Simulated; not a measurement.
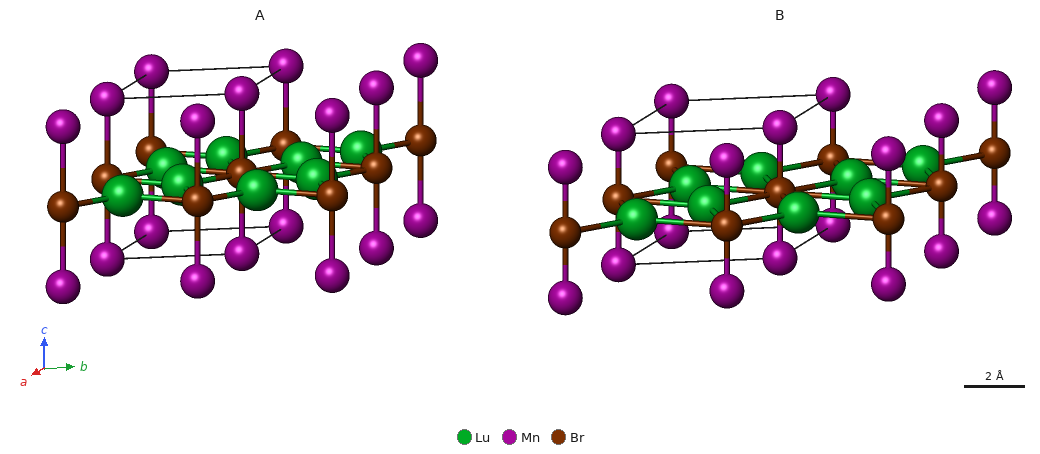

Two geometries of solid Lu$_{2}$MnBr (a generated structure, set up in P6/mmm) (coarse preliminary run), drawn at one scale. One is the start of a relaxation, the other its converged end. Style: ball-and-stick. Shown: the cell of the calculation, repeated 2 × 2 × 1 with one cell outlined, slightly off an axis.

These are results of DFT PBE, scalar-relativistic, plane waves, PAW, not measurements. Set-up: plane-wave cutoff 420 eV; k-point mesh 6 × 6 × 4; occupations gaussian; smearing width 0.1 eV; collinear spin; cell and atoms relaxed; force threshold 0.04 eV/Å; at most 70 steps.

Question: Which of the two is the end point?

Answer: Structure B is the relaxed one. After 7 accepted moves (9 points after the start) the energy has fallen by 3.221 eV per cell of the calculation. All forces vanish by symmetry, so only the cell relaxes. Pressure: 12.33 GPa at the start and 0.21 GPa at the end. At 2 points the geometry stayed and the basis and grid were re-selected for the new cell (energy shift of 61.4 meV per cell of the calculation at most each time). No atom moves by more than 0.005 Å relative to the cell. Cell: a = b 4.578 → 5.496 Å (+20.0 %), c 5.468 → 4.461 Å (−18.4 %). Volume +17.6 %. Near-neighbour distances that change, for instance: Br–Lu 2.643 → 3.173 Å, Lu–Lu 2.643 → 3.173 Å, Br–Mn 2.734 → 2.231 Å. The space group stays P6/mmm (No. 191).

The PBE cell relaxation behind this (4 atoms in its input) took 3.8 min (wall time) on one thread of Arm Neoverse V1, with a peak memory of 0.53 GiB. The command was `dft run input.yaml --threads 1 --pin off --max-ram 2560MiB --backend cpu --events-out ev --progress --plain --runs-dir out`. The host was shared with other jobs. The program was a development build.
